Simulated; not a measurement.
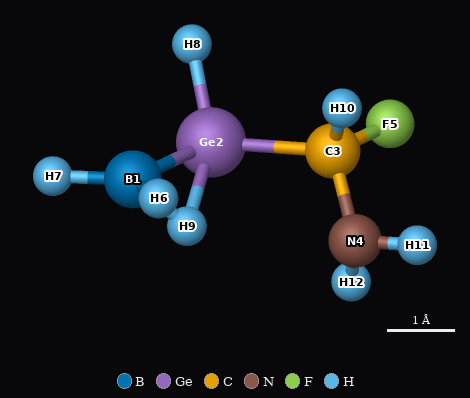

Fig. 1: The structure as given in the input (ball-and-stick view, seen at a tilt; atoms are numbered from 1 in the order of the input). Sticks mark near contacts.

**Geometry relaxation of CH$_{7}$BFGeN**

CH$_{7}$BFGeN, computed with RKS PBE-D4/def2-SVP.

It belongs to a series of runs on one base structure; here: end point B relaxed. Figures and captions count atoms from 1; the log counts them from 0 in places.

**Input file**
```yaml
crystal:
  periodic: [false, false, false]
  atoms:
    - { symbol: B, position_ang: [-0.1943, 1.6177, 1.3591] }
    - { symbol: Ge, position_ang: [-0.8497, 0.6526, -0.2949] }
    - { symbol: C, position_ang: [0.5041, -0.6062, -0.8434] }
    - { symbol: "N", position_ang: [0.847, -1.5566, 0.2383] }
    - { symbol: F, position_ang: [0.1393, -1.2736, -1.9973] }
    - { symbol: H, position_ang: [0.8122, 1.4482, 1.824] }
    - { symbol: H, position_ang: [-0.9187, 2.4822, 1.8337] }
    - { symbol: H, position_ang: [-1.0627, 1.6753, -1.4545] }
    - { symbol: H, position_ang: [-0.29862, 0.45302, 1.32003] }
    - { symbol: H, position_ang: [1.473, -0.0423, -1.0138] }
    - { symbol: H, position_ang: [1.538, -2.1999, -0.04] }
    - { symbol: H, position_ang: [-0.0618, -2.1551, 0.358] }
basis:
  gaussian: { orbitals: def2-SVP }
hamiltonian:
  xc: pbe
  dispersion: d4
relax:
  f_tol: 0.02
  max_steps: 50
```

Launched with:
```bash
dft run input.yaml --threads 2 --pin off --max-ram 3072MiB --backend cpu --events-out ev --progress --plain --runs-dir out
```

**Log**
```
The last accepted step is kept in [file] (removed where the run ends without a failure and the disk answers)
Engine: dft, aarch64-unknown-linux-gnu
Functional definition: PBE
  parameter kappa = 0.804
  parameter beta = 0.06672455060314922
  exchange = pbe_x(kappa = kappa, mu = beta*pi^2/3)
  correlation = pbe_c(beta = beta)
1389 factors; their error is unknown
mean field evaluation 1: about -62504.8936 eV, gradient 7.5e1 eV
mean field evaluation 2: about -62440.3069 eV, gradient 1.5e2 eV
mean field evaluation 4: about -62517.9559 eV, gradient 2.6e1 eV
mean field evaluation 8: about -62520.8485 eV, gradient 4.9e-1 eV
mean field evaluation 16: about -62520.7679 eV, gradient 2.7e-3 eV
mean field -62520.76790511 eV, -2297.5958424143 hartree, gradient 9.9e-6 eV, S^2 0.000000; 1 other end points of the search recorded, 0 dependent functions left out
the calculation of the forces begins
reference -62520.76794175 eV, -2297.5958437609 hartree; 33, 33 occupied and 90, 90 virtual orbitals, 1389 factors
relax step   1: F+E_penalty+E_count = -62520.99862755 eV  Δ(F+E_penalty+E_count) = +0.000e0 eV  max|allowed force component| = 4.451e0 eV/Å  Δτ_max = 0.0000 Å  (49 SCF iters, accepted)
these checks for a lower state are left out or cut short: starts, cluster_reference, orbital_swaps, neighbouring_geometries, increment
1389 factors; their error is unknown
mean field evaluation 32: about -62521.8219 eV, gradient 1.0e-4 eV
mean field -62521.82185927 eV, -2297.6345745154 hartree, gradient 1.3e-5 eV, S^2 0.000000; 0 other end points of the search recorded, 0 dependent functions left out
[... from here on the field's lines of each further geometry are left out, up to the last ...]
relax step   2: F+E_penalty+E_count = -62522.05142870 eV  Δ(F+E_penalty+E_count) = -1.053e0 eV  max|allowed force component| = 1.707e0 eV/Å  Δτ_max = 0.1950 Å  (38 SCF iters, accepted)
relax step   3: F+E_penalty+E_count = -62522.87745351 eV  Δ(F+E_penalty+E_count) = -8.260e-1 eV  max|allowed force component| = 1.651e0 eV/Å  Δτ_max = 0.1949 Å  (37 SCF iters, accepted)
relax step   4: F+E_penalty+E_count = -62523.38491659 eV  Δ(F+E_penalty+E_count) = -5.075e-1 eV  max|allowed force component| = 1.203e0 eV/Å  Δτ_max = 0.1966 Å  (36 SCF iters, accepted)
relax step   5: F+E_penalty+E_count = -62523.74100863 eV  Δ(F+E_penalty+E_count) = -3.561e-1 eV  max|allowed force component| = 6.600e-1 eV/Å  Δτ_max = 0.1949 Å  (30 SCF iters, accepted)
relax step   6: F+E_penalty+E_count = -62523.90266963 eV  Δ(F+E_penalty+E_count) = -1.617e-1 eV  max|allowed force component| = 4.710e-1 eV/Å  Δτ_max = 0.1941 Å  (29 SCF iters, accepted)
relax step   7: F+E_penalty+E_count = -62523.92209603 eV  Δ(F+E_penalty+E_count) = -1.943e-2 eV  max|allowed force component| = 6.099e-1 eV/Å  Δτ_max = 0.1998 Å  (29 SCF iters, accepted)
relax step   8: F+E_penalty+E_count = -62523.94568170 eV  Δ(F+E_penalty+E_count) = -2.359e-2 eV  max|allowed force component| = 1.840e-1 eV/Å  Δτ_max = 0.1028 Å  (30 SCF iters, accepted)
relax step   9: F+E_penalty+E_count = -62523.95888686 eV  Δ(F+E_penalty+E_count) = -1.321e-2 eV  max|allowed force component| = 1.235e-1 eV/Å  Δτ_max = 0.0633 Å  (30 SCF iters, accepted)
relax step  10: F+E_penalty+E_count = -62523.96027886 eV  Δ(F+E_penalty+E_count) = -1.392e-3 eV  max|allowed force component| = 4.592e-2 eV/Å  Δτ_max = 0.0153 Å  (32 SCF iters, accepted)
relax step  11: F+E_penalty+E_count = -62523.96071578 eV  Δ(F+E_penalty+E_count) = -4.369e-4 eV  max|allowed force component| = 3.109e-2 eV/Å  Δτ_max = 0.0128 Å  (31 SCF iters, accepted)
the calculation of the forces begins
reference -62523.73231939 eV, -2297.7047826295 hartree; 33, 33 occupied and 90, 90 virtual orbitals, 1389 factors
relax step  12: F+E_penalty+E_count = -62523.96083623 eV  Δ(F+E_penalty+E_count) = -1.204e-4 eV  max|allowed force component| = 1.729e-2 eV/Å  Δτ_max = 0.0098 Å  (32 SCF iters, accepted)
1389 factors; their error is unknown
mean field evaluation 128: about -62523.7323 eV, gradient 4.7e-5 eV
```

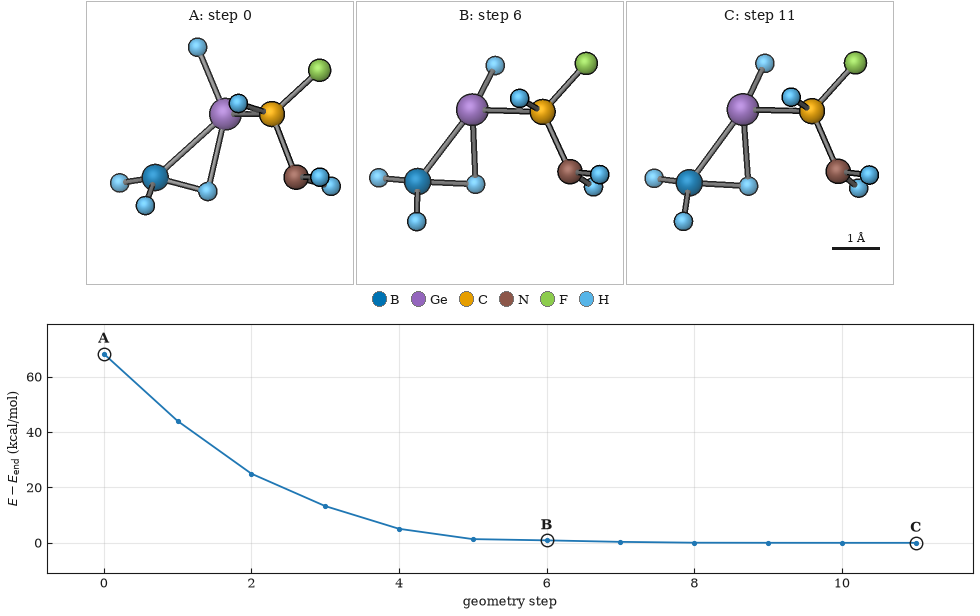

Fig. 2: Frames of the relaxation (ball-and-stick view, seen at a tilt) above the curves, on which the letters mark them (the first geometry is step 0 here and step 1 in the log).

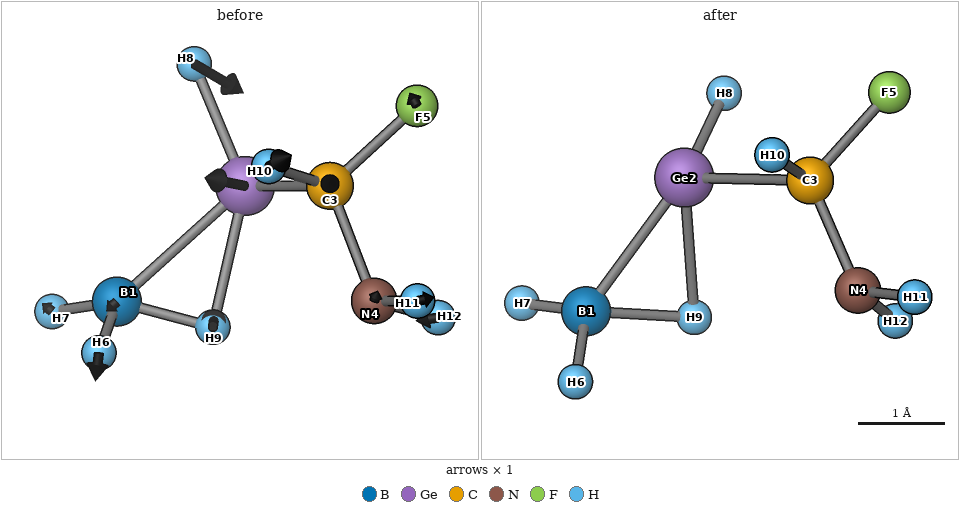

Fig. 3: Before (left) and after (right) the relaxation, at one scale (ball-and-stick view, seen at a tilt). The black arrows give the displacements, at true length. H8 moves most after the best rigid fit: 0.78 Å. Largest moves by element: H 0.78 Å, Ge 0.72 Å, C 0.26 Å, F 0.19 Å, B 0.17 Å, N 0.14 Å. Distances before and after: B1–H9 1.170 → 1.354 Å, Ge2–H9 1.718 → 1.851 Å, B1–H6 1.122 → 1.213 Å, Ge2–C3 1.928 → 2.017 Å. Among the angles that change: H8–Ge2–H9 144.9° → 101.6°, H7–B1–H9 131.6° → 107.7°, H6–B1–H9 86.8° → 108.6°. The energy falls by 68.3 kcal/mol in 11 geometry steps. The largest force component goes from 4.5 to 0.017 eV/Å. (Atoms are counted from 1 in the order of the input.)

```
mean field -62523.73228031 eV, -2297.7047811936 hartree, gradient 2.2e-5 eV, S^2 0.000000; 1 other end points of the search recorded, 0 dependent functions left out
the calculation of the forces begins
reference -62523.73231939 eV, -2297.7047826295 hartree; 33, 33 occupied and 90, 90 virtual orbitals, 1389 factors
Total energy: -62523.96087530 eV, -2297.7131819046 hartree
Atom 0 at    -0.153269     1.707646     1.499346 Å, force     0.005686     0.011907     0.001111 eV/Å
Atom 1 at    -0.233809     1.021997    -0.352052 Å, force     0.008101    -0.005407    -0.006749 eV/Å
Atom 2 at     0.734484    -0.644343    -0.946245 Å, force    -0.004493    -0.013428     0.017292 eV/Å
Atom 3 at     0.862253    -1.573626     0.103623 Å, force    -0.006334     0.016301    -0.014980 eV/Å
Atom 4 at     0.075020    -1.135311    -2.110055 Å, force    -0.000484     0.003528    -0.004317 eV/Å
Atom 5 at     0.814416     1.399038     2.161662 Å, force     0.002594    -0.001873     0.005752 eV/Å
Atom 6 at    -0.893142     2.631066     1.770831 Å, force    -0.003571    -0.001049     0.001306 eV/Å
Atom 7 at    -1.535771     1.110553    -1.215209 Å, force    -0.003782    -0.000750    -0.004036 eV/Å
Atom 8 at    -0.919787     0.606663     1.316525 Å, force    -0.005848    -0.004392     0.004253 eV/Å
Atom 9 at     1.751917    -0.341743    -1.282007 Å, force     0.001816    -0.000270    -0.002702 eV/Å
Atom 10 at     1.457044    -2.376712    -0.132400 Å, force     0.007501    -0.004342     0.000502 eV/Å
Atom 11 at    -0.031576    -1.909906     0.475212 Å, force    -0.001187    -0.000224     0.002567 eV/Å
Dipole moment:     0.123926    -0.394694    -0.186917 e Å
```

**Trajectory as extended XYZ (Å, eV, eV/Å), 9 of the 12 frames kept, from step=1 to step=12**
```
12
Properties=species:S:1:pos:R:3:forces:R:3 step=1 energy=-62520.99863
B    -0.1943    1.6177    1.3591   -1.7785   3.2830  -1.7448
Ge   -0.8497    0.6526   -0.2949    0.2910   1.3819  -0.2340
C     0.5041   -0.6062   -0.8434    2.5822  -1.7555   1.3801
N     0.8470   -1.5566    0.2383   -4.4508   1.1199   0.1371
F     0.1393   -1.2736   -1.9973   -0.2361   0.0924  -0.6899
H     0.8122    1.4482    1.8240    2.3403  -0.5239   1.6918
H    -0.9187    2.4822    1.8337    0.0068  -0.2127  -0.3542
H    -1.0627    1.6753   -1.4545   -0.9375  -0.0335   0.4177
H    -0.2986    0.4530    1.3200   -0.7210  -2.9896   0.5055
H     1.4730   -0.0423   -1.0138   -0.6106  -0.1510  -0.4046
H     1.5380   -2.1999   -0.0400    1.6827  -1.1823  -0.7346
H    -0.0618   -2.1551    0.3580    1.8316   0.9713   0.0298
12
Properties=species:S:1:pos:R:3:forces:R:3 step=2 energy=-62522.05143
B    -0.1484    1.6537    1.3201   -0.0031   1.1659  -0.8766
Ge   -0.7656    0.7026   -0.3302    1.1560   1.7065   0.0664
C     0.5624   -0.6417   -0.8553    0.6467  -0.9303   0.9139
N     0.8111   -1.5624    0.2442   -1.3774   0.3552  -0.7492
F     0.1464   -1.2662   -2.0272    0.0080  -0.1584  -0.4744
H     0.8229    1.3976    1.9794    0.3731  -0.1452   0.3956
H    -0.9030    2.5128    1.7398   -0.0720  -0.1076  -0.1123
H    -1.2503    1.7183   -1.4233   -0.7337  -0.5019   0.3519
H    -0.3648    0.4197    1.3527   -0.9700  -1.4419   0.5977
H     1.5042   -0.0727   -1.0639   -0.1709  -0.2330  -0.1245
H     1.5585   -2.2066   -0.0111    0.4812  -0.1886  -0.0162
H    -0.0456   -2.1598    0.3639    0.6621   0.4792   0.0278
12
Properties=species:S:1:pos:R:3:forces:R:3 step=4 energy=-62523.38492
B    -0.1037    1.6933    1.3509    0.3132  -0.6462   1.2028
Ge   -0.4577    0.9397   -0.3754    0.1717   0.6076  -0.6784
C     0.6079   -0.6863   -0.8863   -0.4385   0.3409  -0.0775
N     0.7836   -1.5678    0.2034    0.8478  -0.1204  -0.5416
F     0.1569   -1.2794   -2.0817   -0.0238  -0.0734  -0.0653
H     0.8652    1.3705    2.0655   -0.2574   0.3000  -0.4831
H    -0.8962    2.5364    1.7214    0.0071   0.0454  -0.0148
H    -1.5132    1.6069   -1.4155    0.2014  -0.8273   0.5044
H    -0.6117    0.3981    1.4480   -0.4890   0.5379  -0.1528
H     1.5569   -0.1619   -1.1180    0.3749  -0.2763  -0.0614
H     1.5791   -2.2101    0.0119   -0.3161   0.2273   0.2296
H    -0.0395   -2.1442    0.3651   -0.3914  -0.1156   0.1379
12
Properties=species:S:1:pos:R:3:forces:R:3 step=5 energy=-62523.74101
B    -0.1172    1.6656    1.4480   -0.1192  -0.3495   0.4578
Ge   -0.3340    1.0126   -0.3808   -0.5755   0.0336  -0.3933
C     0.6462   -0.6725   -0.9232    0.1291   0.3770  -0.1331
N     0.8013   -1.5557    0.1640    0.1095  -0.3039  -0.1119
F     0.1414   -1.2605   -2.1030   -0.0762   0.0699  -0.0308
H     0.8904    1.3976    2.0903   -0.1527   0.0693  -0.1549
H    -0.8698    2.5830    1.7304    0.0747  -0.0769   0.0227
H    -1.5853    1.4362   -1.3576    0.6434  -0.5084   0.5677
H    -0.7987    0.4504    1.4306    0.0553   0.6600  -0.3157
H     1.6470   -0.2418   -1.1769    0.0048  -0.2280  -0.0371
H     1.5628   -2.2329   -0.0014   -0.1464   0.0887   0.0690
H    -0.0563   -2.0868    0.3688    0.0533   0.1681   0.0596
12
Properties=species:S:1:pos:R:3:forces:R:3 step=7 energy=-62523.92210
B    -0.1625    1.7515    1.4860    0.0732  -0.1988   0.3335
Ge   -0.2215    1.0305   -0.3467   -0.6099  -0.2631  -0.1467
C     0.7254   -0.6588   -0.9339    0.2716  -0.1577   0.0261
N     0.8849   -1.6156    0.0933   -0.2595   0.1048   0.0345
F     0.1003   -1.1615   -2.1086   -0.0287   0.1619   0.0404
H     0.7731    1.3388    2.1501   -0.0382   0.1593  -0.0310
H    -0.8252    2.7286    1.7840    0.0385  -0.0829  -0.0907
H    -1.5798    1.0943   -1.1634    0.2993   0.0338   0.0048
H    -1.0096    0.6960    1.3159    0.1567   0.1490  -0.0803
H     1.7371   -0.3101   -1.2460    0.0130  -0.0830  -0.0587
H     1.5152   -2.3902   -0.1564   -0.0423   0.1184  -0.0421
H    -0.0098   -2.0083    0.4148    0.1263   0.0584   0.0101
12
Properties=species:S:1:pos:R:3:forces:R:3 step=8 energy=-62523.94568
B    -0.1653    1.7181    1.4891    0.0525  -0.1191   0.0971
Ge   -0.2392    1.0222   -0.3586   -0.1770  -0.0218   0.1483
C     0.7448   -0.6421   -0.9263    0.0765  -0.0033   0.0282
N     0.8936   -1.5908    0.1045   -0.1840  -0.0378   0.0025
F     0.0706   -1.1075   -2.0868   -0.0519  -0.1550  -0.1754
H     0.7876    1.3347    2.1412   -0.0254   0.0805  -0.0235
H    -0.8355    2.6862    1.7803   -0.0425  -0.0111  -0.0030
H    -1.5586    1.0815   -1.2133    0.1456   0.0041  -0.0013
H    -0.9988    0.6559    1.3163    0.1218   0.0976  -0.0797
H     1.7576   -0.3342   -1.2723    0.0050   0.0274   0.0079
H     1.4721   -2.3991   -0.1653   -0.0363   0.1134   0.0203
H    -0.0012   -1.9298    0.4805    0.1157   0.0251  -0.0215
12
Properties=species:S:1:pos:R:3:forces:R:3 step=9 energy=-62523.95889
B    -0.1526    1.7106    1.4987    0.0147  -0.0480   0.0082
Ge   -0.2442    1.0176   -0.3522   -0.0318   0.0383   0.0008
C     0.7291   -0.6450   -0.9434    0.0866   0.0647   0.0466
N     0.8629   -1.5710    0.1091   -0.0258  -0.1235  -0.0462
F     0.0799   -1.1375   -2.1091   -0.0179  -0.0300  -0.0195
H     0.8234    1.3821    2.1452   -0.0566   0.0124  -0.0265
H    -0.8740    2.6427    1.7925    0.0079  -0.0082  -0.0279
H    -1.5344    1.0976   -1.2378    0.0033   0.0156   0.0373
H    -0.9454    0.6229    1.3246    0.0381   0.0108  -0.0065
H     1.7470   -0.3327   -1.2730   -0.0277  -0.0108   0.0011
H     1.4690   -2.3679   -0.1301   -0.0512   0.0563   0.0350
H    -0.0331   -1.9242    0.4645    0.0604   0.0224  -0.0023
12
Properties=species:S:1:pos:R:3:forces:R:3 step=11 energy=-62523.96072
B    -0.1522    1.7070    1.4975   -0.0029   0.0073   0.0086
Ge   -0.2378    1.0218   -0.3534    0.0114  -0.0038  -0.0042
C     0.7337   -0.6436   -0.9455    0.0069  -0.0091   0.0311
N     0.8626   -1.5715    0.1061   -0.0106   0.0063  -0.0233
F     0.0772   -1.1380   -2.1086   -0.0065  -0.0001  -0.0170
H     0.8155    1.3910    2.1563    0.0074   0.0035   0.0059
H    -0.8880    2.6317    1.7754   -0.0010   0.0024  -0.0024
H    -1.5378    1.1112   -1.2199   -0.0017  -0.0019   0.0004
H    -0.9241    0.6097    1.3181   -0.0055  -0.0089  -0.0064
H     1.7514   -0.3391   -1.2798   -0.0080  -0.0011  -0.0008
H     1.4592   -2.3733   -0.1304    0.0052   0.0005   0.0049
H    -0.0318   -1.9116    0.4736    0.0053   0.0049   0.0030
12
Properties=species:S:1:pos:R:3:forces:R:3 step=12 energy=-62523.96084
B    -0.1533    1.7076    1.4993    0.0057   0.0119   0.0011
Ge   -0.2338    1.0220   -0.3521    0.0081  -0.0054  -0.0067
C     0.7345   -0.6443   -0.9462   -0.0045  -0.0134   0.0173
N     0.8623   -1.5736    0.1036   -0.0063   0.0163  -0.0150
F     0.0750   -1.1353   -2.1101   -0.0005   0.0035  -0.0043
H     0.8144    1.3990    2.1617    0.0026  -0.0019   0.0058
H    -0.8931    2.6311    1.7708   -0.0036  -0.0010   0.0013
H    -1.5358    1.1106   -1.2152   -0.0038  -0.0008  -0.0040
H    -0.9198    0.6067    1.3165   -0.0058  -0.0044   0.0043
H     1.7519   -0.3417   -1.2820    0.0018  -0.0003  -0.0027
H     1.4570   -2.3767   -0.1324    0.0075  -0.0043   0.0005
H    -0.0316   -1.9099    0.4752   -0.0012  -0.0002   0.0026
```

**Summary**

- outcome: converged
- total energy: −62523.9609 eV
- mean-field energy: −62523.7323 eV
- largest force (length of the vector) at the end: 0.023 eV/Å
- hardware: 2 threads of Arm Neoverse V2, 24 GiB of memory available, shared host
- wall time: 34 s (CPU time 66 s)
- peak memory: 0.18 GiB
